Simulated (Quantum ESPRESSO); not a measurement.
# Carriers in Cd2TeS (invented, CuAu-ordered zincblende type), part 5 of 7

Wanted: the gap, valleys, effective masses and constant-relaxation-time transport of Cd2TeS (invented, CuAu-ordered zincblende type).

Quantum ESPRESSO 7.5; DFT PBEsol, scalar-relativistic, plane waves, PseudoDojo norm-conserving pseudopotentials.

So far, gap on the ground-state mesh (eV): step 2 (a first look on a coarse mesh) 0.772; step 3 (relaxation) 0.430; step 4 (ground state) 0.430. The relaxed cell has a = 4.364, c = 6.131 Å (conventional setting).

## 6. Bands along a path

The levels are followed along a path through the zone.

A path through the symmetry points, for the eye.

The input, bands.in:

```
&CONTROL
  verbosity = 'high'
  calculation = 'bands'
  prefix      = 'x'
  outdir      = './tmp'
  pseudo_dir  = './pseudo'
/
&SYSTEM
  nbnd = 41
  ibrav       = 0
  nat         = 4
  ntyp        = 3
  ecutwfc     = 102.0
  occupations = 'fixed'
/
&ELECTRONS
  diago_full_acc = .true.
  diago_thr_init = 1.0d-9
  conv_thr         = 1.0d-12
  mixing_beta      = 0.7
  electron_maxstep = 100
/
ATOMIC_SPECIES
 S      32.0600  S.upf
 Te    127.6000  Te.upf
 Cd    112.4140  Cd.upf
CELL_PARAMETERS angstrom
     4.364449337    0.000000000    0.000000000
     0.000000000    4.364449337    0.000000000
     0.000000000    0.000000000    6.130811564
ATOMIC_POSITIONS crystal
 S      0.000000000   0.000000000   0.000000000
 Te     0.500000000   0.500000000   0.500000000
 Cd     0.000000000   0.500000000   0.219785015
 Cd     0.500000000   0.000000000   0.780214985
K_POINTS crystal
 75
   0.000000000  0.000000000  0.000000000 1
   0.000000000  0.062500000  0.000000000 1
   0.000000000  0.125000000  0.000000000 1
   0.000000000  0.187500000  0.000000000 1
   0.000000000  0.250000000  0.000000000 1
   0.000000000  0.312500000  0.000000000 1
   0.000000000  0.375000000  0.000000000 1
   0.000000000  0.437500000  0.000000000 1
      [... 67 more points cut here ...]
```

The run is started by

```
> OMP_NUM_THREADS=1 mpirun -n 4 pw.x -nk 4 -in bands.in > bands.out
```

Output:

```text
[banner, memory and clock lines left out]
Program PWSCF v.7.5

     Atomic positions and unit cell read from directory:
     ./tmp/x.save/

     Message from routine setup:
     using ibrav=0 with symmetry is DISCOURAGED, use correct ibrav instead

     G-vector sticks info

     bravais-lattice index     =            0
     lattice parameter (alat)  =       8.2476  a.u.
     unit-cell volume          =     788.0858 (a.u.)^3
     number of atoms/cell      =            4
     number of atomic types    =            3
     number of electrons       =        62.00
     number of Kohn-Sham states=           41
     kinetic-energy cutoff     =     102.0000  Ry
     charge density cutoff     =     408.0000  Ry
     Exchange-correlation= PBESOL
                           (   1   4  10   8   0   0   0)

     celldm(1)=   8.247614  celldm(2)=   0.000000  celldm(3)=   0.000000
     celldm(4)=   0.000000  celldm(5)=   0.000000  celldm(6)=   0.000000

     crystal axes: (cart. coord. in units of alat)
               a(1) = (   1.000000   0.000000   0.000000 )
               a(2) = (   0.000000   1.000000   0.000000 )
               a(3) = (   0.000000   0.000000   1.404716 )

     reciprocal axes: (cart. coord. in units 2 pi/alat)
               b(1) = (  1.000000  0.000000  0.000000 )
               b(2) = (  0.000000  1.000000  0.000000 )
               b(3) = (  0.000000  0.000000  0.711888 )

     PseudoPot. # 1 for S  read from file:
     ./pseudo/S.upf
     Pseudo is Norm-conserving + core correction, Zval =  6.0
     Using radial grid of 1146 points,  6 beta functions with:
                l(1) =   0
                l(2) =   0
                l(3) =   1
                l(4) =   1
                l(5) =   2
                l(6) =   2

     PseudoPot. # 2 for Te read from file:
     ./pseudo/Te.upf
     Pseudo is Norm-conserving + core correction, Zval = 16.0
     Using radial grid of 1294 points,  6 beta functions with:
                l(1) =   0
                l(2) =   0
                l(3) =   1
                l(4) =   1
                l(5) =   2
                l(6) =   2

     PseudoPot. # 3 for Cd read from file:
     ./pseudo/Cd.upf
     Pseudo is Norm-conserving + core correction, Zval = 20.0
     Using radial grid of 1368 points,  6 beta functions with:
                l(1) =   0
                l(2) =   0
                l(3) =   1
                l(4) =   1
                l(5) =   2
                l(6) =   2

     atomic species   valence    mass     pseudopotential
     S                 6.00    32.06000     S ( 1.00)
     Te               16.00   127.60000     Te( 1.00)
     Cd               20.00   112.41400     Cd( 1.00)

      8 Sym. Ops. (no inversion) found

   Cartesian axes

     site n.     atom                  positions (alat units)
         1        S      tau(   1) = (   0.0000000   0.0000000   0.0000000  )
         2        Te     tau(   2) = (   0.5000000   0.5000000   0.7023580  )
         3        Cd     tau(   3) = (   0.0000000   0.5000000   0.3087355  )
         4        Cd     tau(   4) = (   0.5000000   0.0000000   1.0959804  )

   Crystallographic axes

     site n.     atom                  positions (cryst. coord.)
         1        S      tau(   1) = (  0.0000000  0.0000000  0.0000000  )
         2        Te     tau(   2) = (  0.5000000  0.5000000  0.5000000  )
         3        Cd     tau(   3) = (  0.0000000  0.5000000  0.2197850  )
         4        Cd     tau(   4) = (  0.5000000  0.0000000  0.7802150  )

     number of k points=    75
                       cart. coord. in units 2pi/alat
        k(    1) = (   0.0000000   0.0000000   0.0000000), wk =   0.0266667
        k(    2) = (   0.0000000   0.0625000   0.0000000), wk =   0.0266667
        k(    3) = (   0.0000000   0.1250000   0.0000000), wk =   0.0266667
        k(    4) = (   0.0000000   0.1875000   0.0000000), wk =   0.0266667
        k(    5) = (   0.0000000   0.2500000   0.0000000), wk =   0.0266667
        k(    6) = (   0.0000000   0.3125000   0.0000000), wk =   0.0266667
        [...]

                       cryst. coord.
        k(    1) = (   0.0000000   0.0000000   0.0000000), wk =   0.0266667
        k(    2) = (   0.0000000   0.0625000   0.0000000), wk =   0.0266667
        k(    3) = (   0.0000000   0.1250000   0.0000000), wk =   0.0266667
        k(    4) = (   0.0000000   0.1875000   0.0000000), wk =   0.0266667
        k(    5) = (   0.0000000   0.2500000   0.0000000), wk =   0.0266667
        k(    6) = (   0.0000000   0.3125000   0.0000000), wk =   0.0266667
        [...]

     Dense  grid:   109795 G-vectors     FFT dimensions: (  54,  54,  75)

     Dynamical RAM for                 wfc:       8.58 MB

     Dynamical RAM for     wfc (w. buffer):       8.58 MB

     Dynamical RAM for           str. fact:       5.03 MB

     Dynamical RAM for           local pot:       0.00 MB

     Dynamical RAM for          nlocal pot:      15.06 MB

     Dynamical RAM for                qrad:       4.86 MB

     Dynamical RAM for          rho,v,vnew:      10.03 MB

     Dynamical RAM for           G-vectors:       7.12 MB

     Dynamical RAM for          h,s,v(r/c):       0.31 MB

     Dynamical RAM for          <psi|beta>:       0.05 MB

     Dynamical RAM for                 psi:      17.15 MB

     Dynamical RAM for                hpsi:      17.15 MB

     Dynamical RAM for      wfcinit/wfcrot:      17.19 MB

     The potential is recalculated from file :
     ./tmp/x.save/charge-density

     Starting wfcs are   33 randomized atomic wfcs +    8 random wfcs

     Band Structure Calculation
     Davidson diagonalization with overlap

     Computing kpt #:     1  of    19 on this pool

     Computing kpt #:     2  of    19 on this pool

     Computing kpt #:     3  of    19 on this pool

     Computing kpt #:     4  of    19 on this pool

     Computing kpt #:     5  of    19 on this pool

     Computing kpt #:     6  of    19 on this pool

     Computing kpt #:     7  of    19 on this pool

     Computing kpt #:     8  of    19 on this pool

     Computing kpt #:     9  of    19 on this pool

     Computing kpt #:    10  of    19 on this pool

     Computing kpt #:    11  of    19 on this pool

     Computing kpt #:    12  of    19 on this pool

     Computing kpt #:    13  of    19 on this pool

     Computing kpt #:    14  of    19 on this pool

     Computing kpt #:    15  of    19 on this pool

     Computing kpt #:    16  of    19 on this pool

     Computing kpt #:    17  of    19 on this pool

     Computing kpt #:    18  of    19 on this pool

     Computing kpt #:    19  of    19 on this pool

     ethr =  1.00E-09,  avg # of iterations = 29.6

     End of band structure calculation

          k = 0.0000 0.0000 0.0000 ( 13757 PWs)   bands (ev):

   -94.3861 -94.3861 -55.5010 -55.5010 -55.4832 -55.4828 -55.4531 -55.4531
   -28.3622 -28.3608 -28.3608 -28.3284 -28.3193  -5.0456  -3.3867  -0.7139
    -0.7139  -0.6983  -0.5316  -0.4585  -0.4585  -0.3613  -0.3605  -0.2890
     0.1450   3.1658   5.2233   5.2233   7.2519   7.4814   7.4814   7.9114
    10.4220  10.5904  12.7891  12.8094  12.8094  16.1296  16.2212  16.8495
    16.8495

          k = 0.0000 0.0625 0.0000 ( 13721 PWs)   bands (ev):

   -94.3861 -94.3861 -55.5010 -55.5010 -55.4832 -55.4828 -55.4531 -55.4531
   -28.3622 -28.3609 -28.3608 -28.3284 -28.3193  -5.0395  -3.3816  -0.7120
    -0.7077  -0.6938  -0.5317  -0.4617  -0.4587  -0.3604  -0.3603  -0.2910
     0.1538   3.1726   5.1405   5.2425   7.1339   7.2052   7.4746   8.2083
    10.5059  10.7017  12.7367  12.8317  12.8569  16.0799  16.2898  16.6264
    16.7505

          k = 0.0000 0.1250 0.0000 ( 13723 PWs)   bands (ev):

   -94.3861 -94.3861 -55.5010 -55.5010 -55.4831 -55.4828 -55.4531 -55.4531
   -28.3622 -28.3609 -28.3608 -28.3283 -28.3194  -5.0219  -3.3669  -0.7063
    -0.6886  -0.6805  -0.5343  -0.4709  -0.4554  -0.3604  -0.3578  -0.2967
     0.1759   3.1901   4.9367   5.2985   6.5974   7.0666   7.4541   8.6225
    10.6087  11.0992  12.5886  12.8970  13.0406  15.7723  16.2104  16.3824
    16.7838

          k = 0.0000 0.1875 0.0000 ( 13701 PWs)   bands (ev):

   -94.3861 -94.3861 -55.5011 -55.5010 -55.4831 -55.4829 -55.4531 -55.4531
   -28.3621 -28.3609 -28.3608 -28.3282 -28.3194  -4.9956  -3.3445  -0.6974
    -0.6670  -0.6481  -0.5415  -0.4847  -0.4437  -0.3609  -0.3544  -0.3049
     0.1999   3.2107   4.7041   5.3864   6.0410   6.8443   7.4188   9.0315
    10.7286  11.5822  12.5087  13.0010  13.2831  15.4552  15.7809  16.0250
    16.5698

     [... levels at further points cut ...]
          k = 0.5000 0.5000 0.3559 ( 13672 PWs)   bands (ev):

   -94.3861 -94.3861 -55.5012 -55.5010 -55.4830 -55.4830 -55.4533 -55.4531
   -28.3615 -28.3612 -28.3612 -28.3267 -28.3198  -4.7642  -3.0859  -0.5950
    -0.5520  -0.5520  -0.4450  -0.3881  -0.3881  -0.3493  -0.3493   0.1307
     0.3361   3.1683   3.1683   4.8602   5.0541   5.0541   5.1851  11.8193
    11.8193  11.9561  12.5282  13.5778  13.6091  14.6323  14.6323  17.0432
    17.0432

     XML data file, pseudopotentials, collected wavefunctions
```

Elapsed: 88 s, on 4 MPI ranks of Arm Neoverse V2, shared host; peak memory 0.13 GiB; 5.9 min of CPU time.

Electronic bands along the path, in eV, zero at the Fermi or highest occupied level of the dense run; v1 is the highest filled band, c1 the lowest empty one:

| point | v4 | v3 | v2 | v1 | c1 | c2 | c3 | c4 |
| --- | --- | --- | --- | --- | --- | --- | --- | --- |
| Γ | -2.26 | -0.23 | 0.00 | 0.00 | 0.43 | 2.94 | 3.11 | 5.31 |
| X | -2.29 | -2.23 | -1.63 | -0.31 | 2.97 | 3.72 | 4.67 | 5.03 |
| M | -2.40 | -2.01 | -2.01 | -1.67 | 2.41 | 2.97 | 3.17 | 3.17 |
| Γ | -2.26 | -0.23 | 0.00 | 0.00 | 0.43 | 2.94 | 3.11 | 5.31 |
| Z | -1.88 | -1.88 | -0.60 | -0.60 | 2.85 | 2.99 | 3.77 | 3.85 |
| R | -1.61 | -1.03 | -0.89 | -0.26 | 1.57 | 2.60 | 5.54 | 5.69 |
| A | -2.62 | -2.43 | -2.43 | -2.30 | 4.34 | 4.34 | 4.47 | 5.05 |
| Z | -1.88 | -1.88 | -0.60 | -0.60 | 2.85 | 2.99 | 3.77 | 3.85 |
| jump to X | -2.29 | -2.23 | -1.63 | -0.31 | 2.97 | 3.72 | 4.67 | 5.03 |
| R | -1.61 | -1.03 | -0.89 | -0.26 | 1.57 | 2.60 | 5.54 | 5.69 |
| jump to M | -2.40 | -2.01 | -2.01 | -1.67 | 2.41 | 2.97 | 3.17 | 3.17 |
| A | -2.62 | -2.43 | -2.43 | -2.30 | 4.34 | 4.34 | 4.47 | 5.05 |

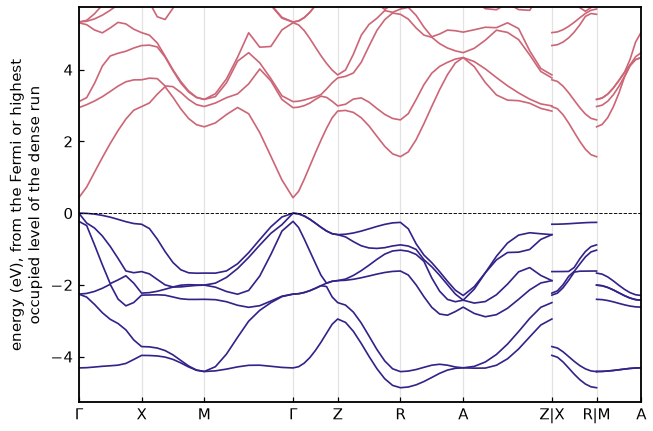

Electronic bands along the path; lines of filled and empty bands in two colours.

The path shows a direct gap of 0.43 eV (valence top at Γ, conduction bottom at Γ).

(Continued in part 6 of 7.)

[Launcher and loader lines and one remark on files are left out of these logs.]

[Logs are printed without paths, hosts, clocks, repeated set-up lines and the standing remarks that a program may print on its own settings, such as how far it seeks lower states.]

[Hosts, paths, dates, database ids (printed as entryN), source tags and the programs' standing remarks are cut or masked in the printed files.]
